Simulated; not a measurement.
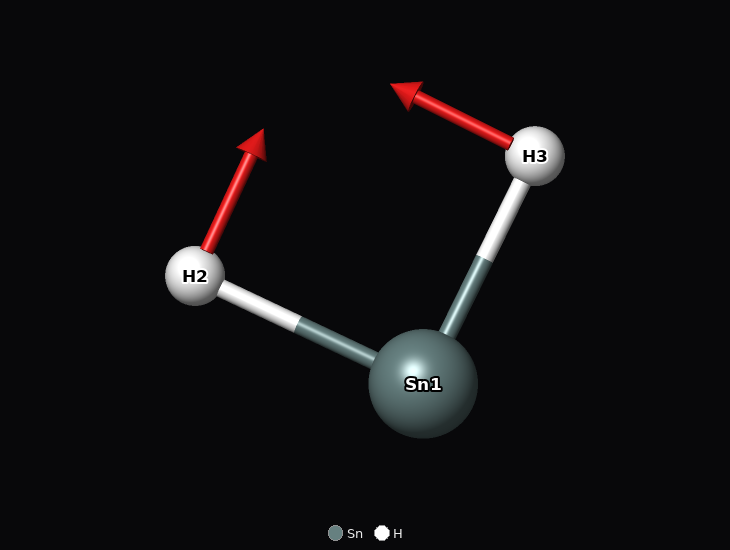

The arrows show one normal mode. Harmonic vibrations computed with RKS PBE0-D4/def2-TZVP, core potentials on Sn at a stationary point of the same level.

**What kind of motion is it?**

Mostly H–Sn–H bending.

**At what wavenumber does it lie?**

790 cm⁻¹; it is mode 1 of 3 counted from the lowest.

Timing: the PBE0-D4/def2-TZVP vibrational analysis behind this (3 atoms in its input) took 2.4 s (wall time) on 2 threads (processor not recorded). The program was a development build.
